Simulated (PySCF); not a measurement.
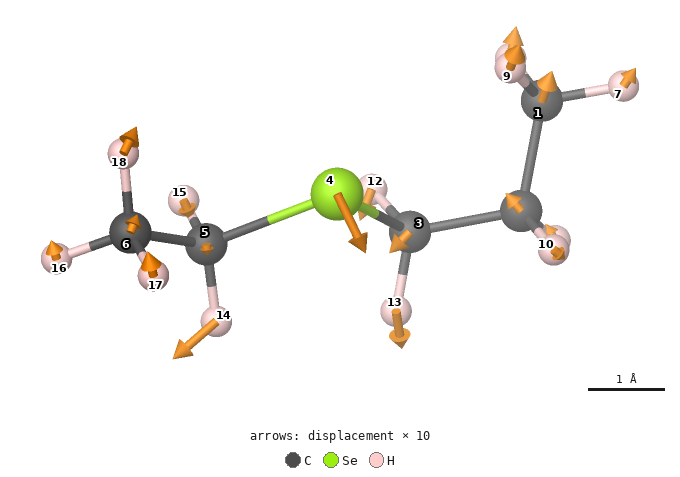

This is a relaxation of C$_{5}$H$_{12}$Se. The starting structure is drawn; orange arrows show the displacements, 10 times their true length. The two geometries are superimposed by the best rigid fit.

A ball-and-stick model, seen at a tilt.

The start comes from GFN2-xTB. Its atoms were then displaced at random by about 0.01 Å.

The calculation used PySCF 2.14.0, density-fitted response routines, PBE0-D3(BJ)/def2-SVP geometry optimisation, gas phase. 

**What happened in the run?**

The atom that moves furthest after the best rigid fit is the Se atom (0.089 Å). By element the largest moves are Se 0.089 Å, H 0.078 Å, C 0.050 Å. Near-neighbour distances that change, for instance: C–Se 2.010 → 1.958 Å, C–H 1.079 → 1.101 Å, C–C 1.503 → 1.521 Å, C–Se 1.944 → 1.953 Å. Among the angles between lasting bonds that change: C–C–C 111.4° → 114.5°, Se–C–H 105.3° → 108.0°, H–C–H 108.5° → 105.8°. Over 7 geometry steps the energy falls by 10.5 kJ/mol.

Cost: the PBE0-D3(BJ)/def2-SVP geometry optimisation behind this (18 atoms in its input) took 3.4 min (wall time) on one thread of AMD EPYC, with a peak memory of 0.65 GiB. The host was shared with other jobs, which can slow a run.
